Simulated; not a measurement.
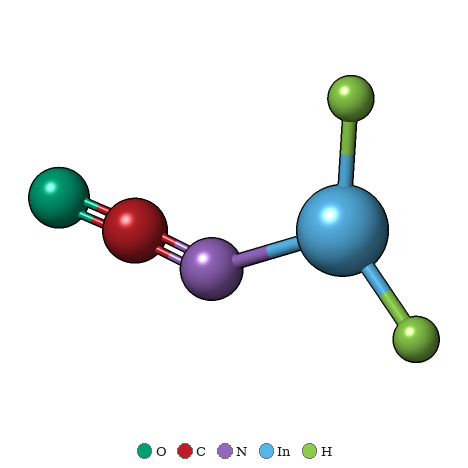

The computed structure is the end point of a PBE0-D4/def2-TZVP optimisation.

Give the structural formula.

SMILES: O=C=[N][InH2]

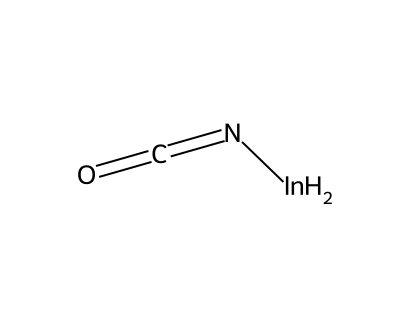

Cost: the PBE0-D4/def2-TZVP relaxation behind this (6 atoms in its input) took 21 s (wall time) on 4 threads of Intel Xeon 6975P-C. The host was shared, and the program was a development build.
